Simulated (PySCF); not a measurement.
# What a change does: NMR shielding calculation on GeSi₃H₁₀O

System: GeSi₃H₁₀O.
Method of run A: GIAO PBE0/pcSseg-1 NMR shielding, non-relativistic, gas phase (PySCF 2.14.0).

The geometry comes from this level: GFN2-xTB. Text and figures count atoms from 1; the logs count them from 0 in places.

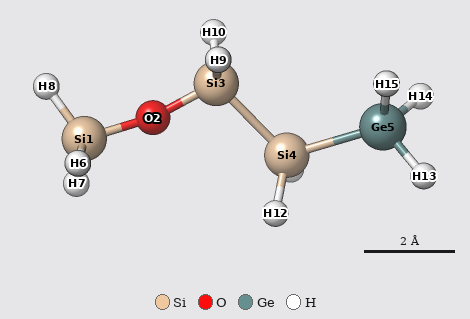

Figure 1. The structure as given in the input (ball-and-stick view, seen at a tilt; atoms are numbered from 1 in the order of the input). Sticks mark near contacts. Bond lengths as drawn: Ge–H 1.50 Å, Ge–Si 2.34 Å, H–Si 1.46 to 1.47 Å, O–Si 1.62 Å and Si–Si 2.31 Å.

The input, run A:
```
{"job": {"kind": "nmr", "xc": "PBE0", "basis": "pcSseg-1"}, "charge": 0, "multiplicity": 1}
Si    -3.404966    -0.331220     0.053736
O     -1.887969     0.038478    -0.369914
Si    -0.499251     0.823509    -0.664668
Si     1.142355    -0.761909    -0.312988
Ge     3.277210     0.186075    -0.146099
H     -3.509553    -0.116228     1.495238
H     -3.553669    -1.735586    -0.316226
H     -4.307205     0.546679    -0.687961
H     -0.461894     1.986364     0.233276
H     -0.619943     1.330684    -2.037300
H      1.224452    -1.770063    -1.383813
H      0.947433    -1.566258     0.904969
H      4.242179    -0.494855     0.783340
H      4.073682     0.263361    -1.418616
H      3.332725     1.608959     0.339458
```

The first line tells a small driver script what to run in PySCF; the rest is the geometry in Å.

Launched with:
```bash
OMP_NUM_THREADS=1 python <driver script> task.json out
```

Hardware: 1 CPU thread, shared host.

Output (run A):
```
coarse grid: 56552 points
cycle   1  E = -3025.6564366424  dE = -4.729e-01  |g| = 1.116e+00  |ddm| = 3.567e+00
cycle   2  E = -3025.4172604373  dE =  2.392e-01  |g| = 1.533e+00  |ddm| = 2.007e+00
cycle   3  E = -3025.7800021257  dE = -3.627e-01  |g| = 2.590e-01  |ddm| = 1.625e+00
cycle   4  E = -3025.7911244668  dE = -1.112e-02  |g| = 6.493e-02  |ddm| = 2.290e-01
cycle   5  E = -3025.7914591973  dE = -3.347e-04  |g| = 1.115e-02  |ddm| = 4.302e-02
cycle   6  E = -3025.7914792742  dE = -2.008e-05  |g| = 2.009e-03  |ddm| = 1.454e-02
cycle   7  E = -3025.7914804823  dE = -1.208e-06  |g| = 4.203e-04  |ddm| = 3.624e-03
final grid: 113744 points
cycle   8  E = -3025.7914711117  dE = -3.651e-08  |g| = 4.267e-04  |ddm| = 1.575e-03
cycle   9  E = -3025.7914711054  dE =  6.346e-09  |g| = 4.788e-04  |ddm| = 1.108e-03
cycle  10  E = -3025.7914711628  dE = -5.741e-08  |g| = 8.982e-05  |ddm| = 5.648e-04
cycle  11  E = -3025.7914711642  dE = -1.461e-09  |g| = 4.158e-06  |ddm| = 7.196e-05
cycle  12  E = -3025.7914711642  dE = -6.366e-12  |g| = 2.034e-06  |ddm| = 7.738e-06
converged SCF energy = -3025.7914711642

GIAO shielding tensors (ppm)
atom      isotropic    diamagn.    paramagn.     s11        s22        s33       span
  0 Si     391.291     880.036    -488.745    354.815    357.329    461.731    106.916
  1 O      344.101     398.295     -54.194    246.173    389.039    397.089    150.916
  2 Si     375.339     879.397    -504.058    308.890    357.740    459.388    150.498
  3 Si     476.736     881.321    -404.585    453.043    482.876    494.289     41.245
  4 Ge    1727.491    2756.254   -1028.762   1702.164   1715.729   1764.581     62.417
  5 H       26.621      29.401      -2.781     23.053     25.242     31.566      8.513
  6 H       26.635      29.150      -2.515     22.910     25.300     31.695      8.785
  7 H       26.639      28.082      -1.442     23.155     24.930     31.833      8.678
  8 H       26.065      29.998      -3.933     21.870     26.301     30.025      8.154
  9 H       26.000      29.146      -3.146     22.073     25.811     30.117      8.044
 10 H       28.013      29.558      -1.545     23.898     26.337     33.805      9.907
 11 H       28.068      30.164      -2.096     23.744     26.600     33.859     10.115
 12 H       28.572      28.742      -0.170     21.866     22.697     41.154     19.288
 13 H       28.728      28.782      -0.054     22.046     22.957     41.181     19.135
 14 H       28.811      29.372      -0.561     21.933     23.721     40.778     18.846
```

Run B used a changed input.

The two runs side by side:

| quantity | run A | run B |
| --- | --- | --- |
| outcome | converged | converged |
| total energy (hartree) | −3025.791471 | −3019.305737 |
| HOMO (eV) | −7.96 | −6.84 |
| LUMO (eV) | −0.73 | −1.77 |
| dipole moment (D) | 1.16 | 1.07 |
| shielding of Si1 (ppm) | 391.3 | 355.1 |
| shielding of O2 (ppm) | 344.1 | 341.1 |
| shielding of Si3 (ppm) | 375.3 | 338.8 |
| shielding of Si4 (ppm) | 476.7 | 454.4 |
| shielding of Ge5 (ppm) | 1727.5 | 1689.4 |
| shielding of H9 (ppm) | 26.1 | 25.1 |
| shielding of H10 (ppm) | 26.0 | 25.0 |
| SCF iterations | 12 | 13 |
| basis functions | 180 | 180 |
| wall time (shared host) | 31 s | 28 s |

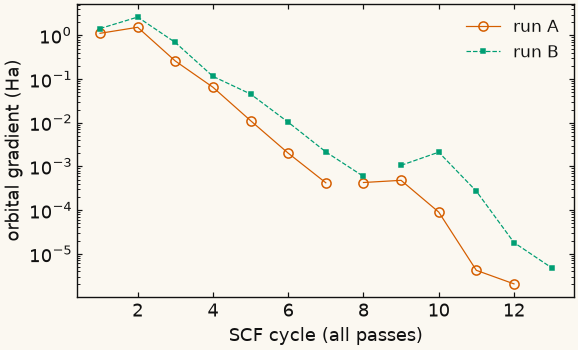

Figure 2. Convergence of the two runs: orbital gradient against the SCF cycle. A break in a curve parts two SCF passes (coarse and final grid). Run A takes 12 cycles in all, and run B takes 13.

What was changed in the input?

The change (lines with − go, lines with + come):
```diff
-"xc": "PBE0"
+"xc": "LDA"
+"pop": true
```

The total energies belong to different methods, so their difference says nothing on which is more stable or more accurate. The HOMO goes from −7.96 to −6.84 eV. The LUMO goes from −0.73 to −1.77 eV. The dipole moment goes from 1.16 to 1.07 D. Of all shieldings, the largest change is that of Ge5, by −38.1 ppm. The functional changes from PBE0 to LDA. Exact exchange removes part of the self-interaction error of semilocal functionals, which pushes filled and empty levels apart. The SCF takes 13 iterations against 12.

Output (run B):
```
coarse grid: 56552 points
cycle   1  E = -3019.1046117264  dE = -3.789e-01  |g| = 1.434e+00  |ddm| = 3.633e+00
cycle   2  E = -3018.0955733397  dE =  1.009e+00  |g| = 2.626e+00  |ddm| = 4.295e+00
cycle   3  E = -3019.2213713425  dE = -1.126e+00  |g| = 6.882e-01  |ddm| = 4.202e+00
cycle   4  E = -3019.3044773052  dE = -8.311e-02  |g| = 1.153e-01  |ddm| = 6.189e-01
cycle   5  E = -3019.3052945367  dE = -8.172e-04  |g| = 4.541e-02  |ddm| = 1.372e-01
cycle   6  E = -3019.3057224031  dE = -4.279e-04  |g| = 1.027e-02  |ddm| = 7.284e-02
cycle   7  E = -3019.3057550266  dE = -3.262e-05  |g| = 2.147e-03  |ddm| = 1.798e-02
cycle   8  E = -3019.3057563852  dE = -1.359e-06  |g| = 5.887e-04  |ddm| = 3.515e-03
final grid: 113744 points
cycle   9  E = -3019.3057368264  dE =  1.031e-07  |g| = 1.057e-03  |ddm| = 2.285e-03
cycle  10  E = -3019.3057362003  dE =  6.262e-07  |g| = 2.113e-03  |ddm| = 3.048e-03
cycle  11  E = -3019.3057370547  dE = -8.544e-07  |g| = 2.701e-04  |ddm| = 1.996e-03
cycle  12  E = -3019.3057370725  dE = -1.778e-08  |g| = 1.799e-05  |ddm| = 3.267e-04
cycle  13  E = -3019.3057370726  dE = -1.141e-10  |g| = 4.760e-06  |ddm| = 3.231e-05
converged SCF energy = -3019.3057370726

GIAO shielding tensors (ppm)
atom      isotropic    diamagn.    paramagn.     s11        s22        s33       span
  0 Si     355.132     881.703    -526.571    309.122    311.559    444.714    135.592
  1 O      341.146     396.104     -54.958    218.193    399.850    405.395    187.202
  2 Si     338.754     880.911    -542.157    261.414    314.587    440.259    178.845
  3 Si     454.397     882.689    -428.292    430.702    455.915    476.574     45.873
  4 Ge    1689.379    2755.558   -1066.179   1658.083   1678.639   1731.416     73.333
  5 H       25.681      28.885      -3.205     22.117     24.276     30.650      8.533
  6 H       25.705      28.653      -2.948     21.972     24.355     30.789      8.818
  7 H       25.719      27.636      -1.918     22.253     23.987     30.917      8.664
  8 H       25.076      29.457      -4.382     20.855     25.429     28.943      8.089
  9 H       24.999      28.599      -3.600     21.062     24.935     28.999      7.937
 10 H       27.262      29.021      -1.759     23.148     25.664     32.975      9.827
 11 H       27.340      29.700      -2.361     23.016     25.931     33.071     10.055
 12 H       27.891      27.797       0.094     21.056     21.966     40.651     19.595
 13 H       28.061      27.862       0.199     21.217     22.244     40.723     19.506
 14 H       28.144      28.458      -0.314     21.149     23.001     40.282     19.133
```

For both runs: Spin–orbit coupling is left out, which matters for the heavy atoms.

Hardware used for the timed runs behind this: one thread of Arm Neoverse V1. The machines were shared with other jobs.
